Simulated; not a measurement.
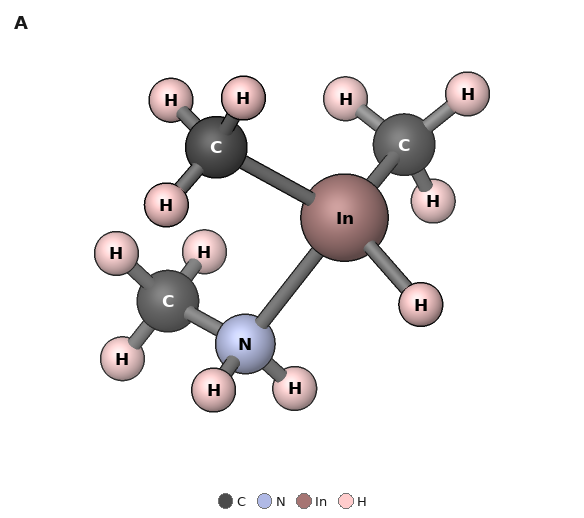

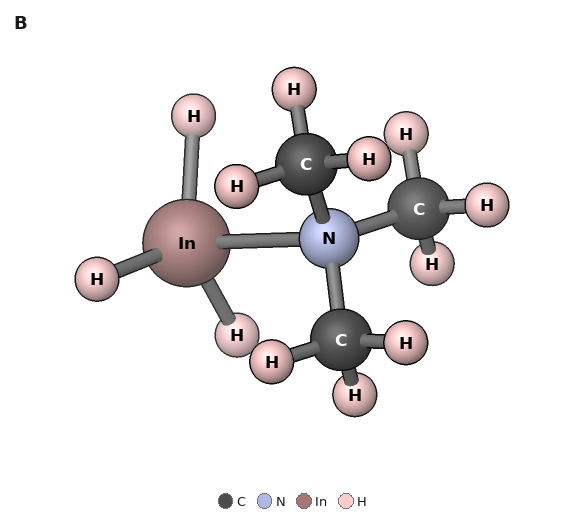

2 stationary structures of one formula. Geometries: PBE-D4/def2-SVP. Electronic energies: PBE-D4/def2-SVP, without zero-point energy. No frequency run is at hand to confirm each as a minimum. Each is one conformer, not always the lowest.

### Which structure is the most stable?

A is lowest; B lies 11.2 kcal/mol above it. A is `C[NH2+][InH-]([CH3])[CH3]`, B is `C[N+](C)(C)[InH3-]`.

Timing: of two timed runs behind this, the shorter took 11 s of wall time and the longer 55 s, on 4 to 8 threads of Arm Neoverse V2 or Intel Xeon at 2.5 GHz. Shared hosts; development build.
